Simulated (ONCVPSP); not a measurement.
# As: generating and testing an ONCV potential

Aim: build the potential from the settings below, then test how well it stands in for the atom: other configurations, scattering, ghost states and the plane-wave cutoff that it needs.

The numbers are computed with ONCVPSP 4.0.1 (PBE, scalar-relativistic, spin-unpolarised reference atom).

**1. Settings**

Typed settings, in words:

| Item | Value |
| --- | --- |
| element | arsenic (As, Z = 33) |
| type | optimised norm-conserving Vanderbilt (ONCV) |
| frozen core | [Ne] |
| valence charge | 23 |
| reference configuration | 3s2 3p6 3d10 4s2 4p3 |
| partial waves | 3s+4s: rc 0.85 bohr, ncon 4, nbas 9, qcut 15.4 1/bohr, 2 projectors; 3p+4p: rc 0.90 bohr, ncon 4, nbas 7, qcut 16 1/bohr, 2 projectors; 3d: rc 1.05 bohr, ncon 4, nbas 9, qcut 12.4 1/bohr, 2 projectors, debl 2.8 Ha |
| local potential | polynomial inside 0.75 bohr (lpopt 5, dvloc0 2 Ha) |
| core correction | not asked for |

**2. The generation run**

As.dat

```
# ATOM AND REFERENCE CONFIGURATION
# atsym  z   nc   nv     iexc    psfile
  As 33.00    3    5        4      upf
#
#   n    l    f
    1    0    2.00
    2    0    2.00
    2    1    6.00
    3    0    2.00
    3    1    6.00
    3    2   10.00
    4    0    2.00
    4    1    3.00
#
# PSEUDOPOTENTIAL AND OPTIMIZATION
# lmax
    2
#
#   l,   rc,      ep,       ncon, nbas, qcut
    0    0.85    0.00    4    9   15.40
    1    0.90    0.00    4    7   16.00
    2    1.05    0.00    4    9   12.40
#
# LOCAL POTENTIAL
# lloc, lpopt,  rc(5),   dvloc0
    4    5    0.75    2.00
#
# VANDERBILT-KLEINMAN-BYLANDER PROJECTORs
# l, nproj, debl
    0    2    0.70
    1    2    1.90
    2    2    2.80
#
# MODEL CORE CHARGE
# icmod, fcfact, rcfact
    0    0.00    0.00
#
# LOG DERIVATIVE ANALYSIS
# epsh1, epsh2, depsh
   -8.00    5.00    0.04
#
# OUTPUT GRID
# rlmax, drl
    6.00    0.01
#
# TEST CONFIGURATIONS
# ncnf
    4
# nvcnf
#   n    l    f
    5
    3    0    2.00
    3    1    6.00
    3    2   10.00
    4    0    2.00
    4    1    2.00
#
    5
    3    0    2.00
    3    1    6.00
    3    2   10.00
    4    0    2.00
    4    1    1.00
#
    5
    3    0    2.00
    3    1    6.00
    3    2   10.00
    4    0    2.00
    4    1    0.00
#
    5
    3    0    2.00
    3    1    6.00
    3    2    9.00
    4    0    2.00
    4    1    3.00
#
```

Run with:

```bash
$ oncvpsp.x < As.dat > As.out
```

Output in As.out (without the consistency checks and plot data):

```text
ONCVPSP  (Optimized Norm-Conservinng Vanderbilt PSeudopotential)
scalar-relativistic version 4.0.1

#   n    l    f        energy (Ha)
    1    0    2.00    -4.3068475E+02
    2    0    2.00    -5.4637418E+01
    2    1    6.00    -4.7908348E+01
    3    0    2.00    -6.9936029E+00
    3    1    6.00    -4.9125576E+00
    3    2   10.00    -1.4936966E+00
    4    0    2.00    -5.3265325E-01
    4    1    3.00    -1.9091332E-01

Reference configufation results
  iterations    23
  all-electron total energy (Ha)   -2.26080651D+03

Begin loop to  construct optimized pseudo wave functions
and semi-local pseudopoentials for all angular momenta

Calculating optimized projector #   1

 for l=   0

    Fraction of norm inside rc  0.871753
    Optimizing pswf for qcut=  15.42 a_B^-1,  ecut= 118.88 Ha
    Residual kinetic energy error=  1.53D-06 Ha

    Energy error per electron        Cutoff
         Ha          eV             Ha
         0.01000     0.27211       69.52
         0.00100     0.02721       86.18
         0.00010     0.00272       99.38
         0.00001     0.00027      109.76

Calculating optimized projector #   2

 for l=   0

    Fraction of norm inside rc  0.041996
    Optimizing pswf for qcut=  15.42 a_B^-1,  ecut= 118.88 Ha
    Residual kinetic energy error=  7.16D-07 Ha

    Energy error per electron        Cutoff
         Ha          eV             Ha
         0.01000     0.27211       54.96
         0.00100     0.02721       76.76
         0.00010     0.00272       93.40
         0.00001     0.00027      106.24

Calculating optimized projector #   1

 for l=   1

    Fraction of norm inside rc  0.875116
    Optimizing pswf for qcut=  16.01 a_B^-1,  ecut= 128.14 Ha
    Residual kinetic energy error=  9.42D-08 Ha

    Energy error per electron        Cutoff
         Ha          eV             Ha
         0.01000     0.27211       54.05
         0.00100     0.02721       68.64
         0.00010     0.00272       81.66
         0.00001     0.00027       93.38

Calculating optimized projector #   2

 for l=   1

    Fraction of norm inside rc  0.025757
    Optimizing pswf for qcut=  16.01 a_B^-1,  ecut= 128.14 Ha
    Residual kinetic energy error=  3.00D-08 Ha

    Energy error per electron        Cutoff
         Ha          eV             Ha
         0.01000     0.27211       37.36
         0.00100     0.02721       52.47
         0.00010     0.00272       65.99
         0.00001     0.00027       76.68

   Wellstate for l =  2  n =  5
     eigenvalue =   1.3063
     asymptotic potential =   1.8063
     half-point radius =  4.1473

Calculating optimized projector #   1

 for l=   2

    Fraction of norm inside rc  0.869076
    Optimizing pswf for qcut=  12.39 a_B^-1,  ecut=  76.78 Ha
    Residual kinetic energy error=  9.52D-04 Ha

    Energy error per electron        Cutoff
         Ha          eV             Ha
         0.01000     0.27211       65.99
         0.00100     0.02721       77.06
         0.00010     0.00272      260.56
         0.00001     0.00027      343.84

Calculating optimized projector #   2

 for l=   2

    Fraction of norm inside rc  0.031832
    Optimizing pswf for qcut=  12.39 a_B^-1,  ecut=  76.78 Ha
    Residual kinetic energy error=  3.28D-04 Ha

    Energy error per electron        Cutoff
         Ha          eV             Ha
         0.01000     0.27211       57.98
         0.00100     0.02721       71.05
         0.00010     0.00272      104.03
         0.00001     0.00027      293.49

Construct Vanderbilt / Kleinmman-Bylander projectors

B matrix Hermiticity error, ll=   0
   1   2    1.3749E-03

  Orthonormal projector coefficients  3.1704E+01  2.8656E+00

B matrix Hermiticity error, ll=   1
   1   2    6.8736E-04

  Orthonormal projector coefficients  4.3096E+00 -4.8393E-01

B matrix Hermiticity error, ll=   2
   1   2   -3.2959E-04

  Orthonormal projector coefficients -1.2942E+01 -5.3994E+00

Pseudoatom total energy -322.643415

Diagnostic tests using Vanderbilt-Kleinman-Bylander pseudopotentials
  1 or more projectors used as specified by nproj input data

   l    rcore       rmatch      e in        delta e   norm test  slope test

   0   0.8502856   0.8761021  -6.9936029   0.0000677   1.0002872   1.0003117
   0   0.8502856   0.8761021  -0.5326533   0.0000501   1.0001993   1.0001322

   1   0.9027025   0.9301105  -4.9125576  -0.0000116   1.0003116   1.0003451
   1   0.9027025   0.9301105  -0.1909133   0.0000236   1.0001521   1.0001397

   2   1.0546106   1.0866308  -1.4936966  -0.0000207   1.0002303   1.0002601
   2   1.0546106   1.0866308   1.3063034   0.0000497   1.0004159   1.0004159

 Testing for bound ghosts
   n   l    E NL Schr. Eq   E Basis Diag.   E Cutoff

   1   0       -6.993535       -6.993503    483.61
   2   0       -0.532603       -0.132078    483.61

   2   1       -4.912569       -4.912504    274.08
   3   1       -0.190890        0.319194    274.08

   3   2       -1.493717       -1.493104    399.14

 Testing for highly-localized positive-energy ghosts
       l    <radius>/rc     E Basis Diag.   E Cutoff

Test configuration 0

   n   l     f        eae           eps        diff
   1   0  2.0000 -430.68474654
   2   0  2.0000  -54.63741766
   2   1  6.0000  -47.90834793
   3   0  2.0000   -6.99360286   -6.99353516    6.77D-05
   3   1  6.0000   -4.91255763   -4.91256928   -1.16D-05
   3   2 10.0000   -1.49369658   -1.49371725   -2.07D-05
   4   0  2.0000   -0.53265325   -0.53260319    5.01D-05
   4   1  3.0000   -0.19091332   -0.19088976    2.36D-05

    Total energies and differences
      AE_ref= -2.26080651D+03  AE_tst= -2.26080651D+03  dif=  0.00D+00
      PS_ref= -3.22643415D+02  PS_tst= -3.22643415D+02  dif=  2.84D-12
      PSP excitation error= -2.84D-12

Test configuration 1

   n   l     f        eae           eps        diff
   1   0  2.0000 -431.04793338
   2   0  2.0000  -54.99773572
   2   1  6.0000  -48.26903610
   3   0  2.0000   -7.35274464   -7.35285918   -1.15D-04
   3   1  6.0000   -5.27167127   -5.27182908   -1.58D-04
   3   2 10.0000   -1.85213267   -1.85220070   -6.80D-05
   4   0  2.0000   -0.85830378   -0.85824302    6.08D-05
   4   1  2.0000   -0.49022998   -0.49019360    3.64D-05

    Total energies and differences
      AE_ref= -2.26080651D+03  AE_tst= -2.26047028D+03  dif=  3.36D-01
      PS_ref= -3.22643415D+02  PS_tst= -3.22307169D+02  dif=  3.36D-01
      PSP excitation error= -1.81D-05

Test configuration 2

   n   l     f        eae           eps        diff
   1   0  2.0000 -431.48242963
   2   0  2.0000  -55.42607330
   2   1  6.0000  -48.69813149
   3   0  2.0000   -7.77848885   -7.77902742   -5.39D-04
   3   1  6.0000   -5.69728781   -5.69779396   -5.06D-04
   3   2 10.0000   -2.27619489   -2.27640313   -2.08D-04
   4   0  2.0000   -1.22918273   -1.22912598    5.68D-05
   4   1  1.0000   -0.83306953   -0.83303063    3.89D-05

    Total energies and differences
      AE_ref= -2.26080651D+03  AE_tst= -2.25981179D+03  dif=  9.95D-01
      PS_ref= -3.22643415D+02  PS_tst= -3.21648624D+02  dif=  9.95D-01
      PSP excitation error= -7.52D-05

Test configuration 3

   n   l     f        eae           eps        diff
   1   0  2.0000 -431.97662462
   2   0  2.0000  -55.91023323
   2   1  6.0000  -49.18349980
   3   0  2.0000   -8.25834629   -8.25960298   -1.26D-03
   3   1  6.0000   -6.17686237   -6.17796548   -1.10D-03
   3   2 10.0000   -2.75313011   -2.75360887   -4.79D-04
   4   0  2.0000   -1.63281311   -1.63278709    2.60D-05

    Total energies and differences
      AE_ref= -2.26080651D+03  AE_tst= -2.25879371D+03  dif=  2.01D+00
      PS_ref= -3.22643415D+02  PS_tst= -3.20630427D+02  dif=  2.01D+00
      PSP excitation error= -1.92D-04

Test configuration 4

   n   l     f        eae           eps        diff
   1   0  2.0000 -431.54171459
   2   0  2.0000  -55.54168771
   2   1  6.0000  -48.80894254
   3   0  2.0000   -7.79203305   -7.78675178    5.28D-03
   3   1  6.0000   -5.70204567   -5.69701945    5.03D-03
   3   2  9.0000   -2.26515239   -2.24654827    1.86D-02
   4   0  2.0000   -0.96122768   -0.96143506   -2.07D-04
   4   1  3.0000   -0.55929211   -0.55923177    6.03D-05

    Total energies and differences
      AE_ref= -2.26080651D+03  AE_tst= -2.25893856D+03  dif=  1.87D+00
      PS_ref= -3.22643415D+02  PS_tst= -3.20783465D+02  dif=  1.86D+00
      PSP excitation error=  8.00D-03
```

It took 6.3 s on 1 thread of Intel Xeon Platinum 8259CL at 2.50GHz, shared host.

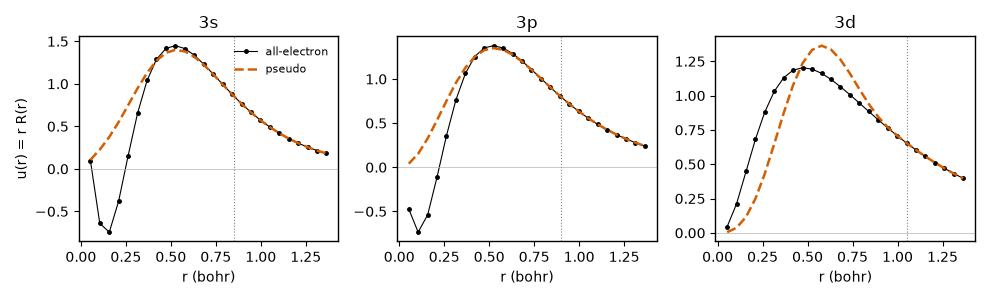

All-electron and pseudo partial waves (3s, 3p, 3d), with the matching radii dotted. The curves join 26 sampled radii, too few to resolve the innermost nodes.

**3. The configuration tests of the same run**

Excitation and ionisation energies from 3s2 3p6 3d10 4s2 4p3, with the error of the potential.

```csv
valence configuration,charge,ΔE all-electron (eV),error AE − PS (meV)
3s2 3p6 3d10 4s2 4p2,+1,9.149,-0.5
3s2 3p6 3d10 4s2 4p1,+2,27.068,-2.0
3s2 3p6 3d10 4s2 4p0,+3,54.771,-5.2
3s2 3p6 3d9 4s2 4p3,+1,50.830,+218
```

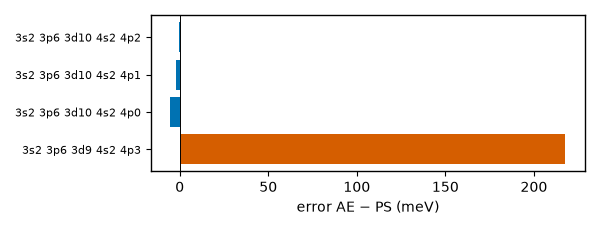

Error of the potential in each test configuration.

**4. Does it scatter like the atom?**

Taken from the files of the generation run. The phase is arctan(r·R′/R) of the radial function R, unwrapped, with energies in Ha. A pole is an energy at which the radial function vanishes at the test radius. The pseudo phase is shifted by a multiple of π to meet the all-electron one at the reference energy. Levels narrower than the energy grid can be missing from the poles. The last column is the largest difference on the grid between −0.5 and +0.5 Ha.

```tsv
channel	radius (bohr)	reference (Ha)	poles AE	poles PS	window around the reference with phases within 0.05 rad (Ha)	largest difference near zero (rad)
s	0.86	-0.53	-4.21	-4.21	the whole range	0.000
p	0.91	-0.19	-2.80	-2.80	the whole range	0.000
d	1.07	-1.49	-0.46	-0.46	the whole range	0.000
```

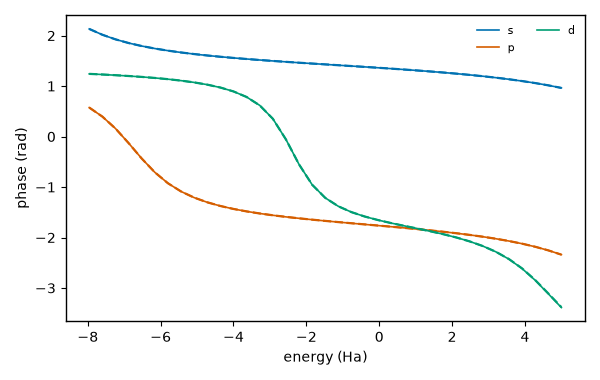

Phases by channel: all-electron solid, pseudo dashed.

**5. Convergence and ghost test**

From the same output: the cutoffs (Ha) at which the residual kinetic energy of the hardest occupied pseudo-wave falls to 1 and 0.1 mHa per electron are 86 Ha and 261 Ha.

The program's own ghost test: no bound ghost flagged; no localised positive-energy state flagged.

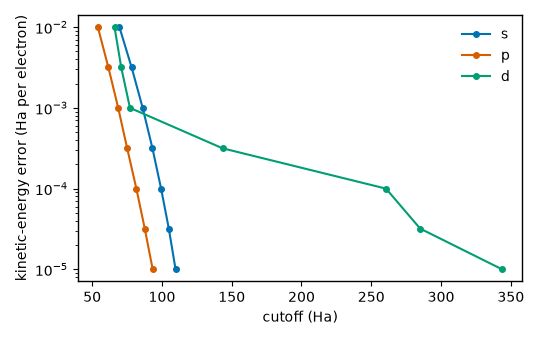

Convergence profile of the first projector's wave in each channel.

**6. Results**

```
                                                quantity                              value
  cutoffs for 1 and 0.1 mHa per electron, occupied waves                   86 Ha and 261 Ha
                                            bound ghosts                         none found
                                          GHOST(+) flags                 none at low energy
                            largest test error (AE − PS)  +218 meV, for 3s2 3p6 3d9 4s2 4p3
largest phase difference near zero energy, channels read                          0.000 rad
```

What this shows: The worst unpolarised test, 3s2 3p6 3d9 4s2 4p3, is off by 218 meV on 50.8 eV; by total energies transferability rates as poor. That test lies far up in energy; among those under 40 eV, nearer to bonding, the largest error is 2.0 meV. It counts as very hard, with 86 Ha needed at the looser tolerance. The tighter tolerance needs 261 Ha, and converged work needs a cutoff nearer that. No bound ghost shows below the valence levels. Near zero energy the phases of the channels with partial waves agree within 0.001 rad. These are tests on the free atom; a crystal test is still owed.
